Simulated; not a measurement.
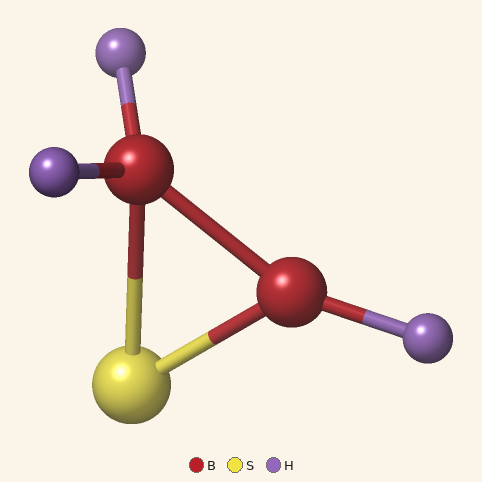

State: charge −1, singlet. Computed geometry: PBE0-D4/def2-TZVPD optimisation. No frequency run is at hand to confirm it as a minimum. Method: RKS PBE0-D4/def2-TZVPPD.

Computed properties:

The species is B₂H₃S⁻.
- HOMO energy (Kohn–Sham orbital): −1.06 eV

The PBE0-D4/def2-TZVPPD run behind this (6 atoms in its input) took 3.8 s on 2 threads of Arm Neoverse V1. The host was shared, and the program was a development build.
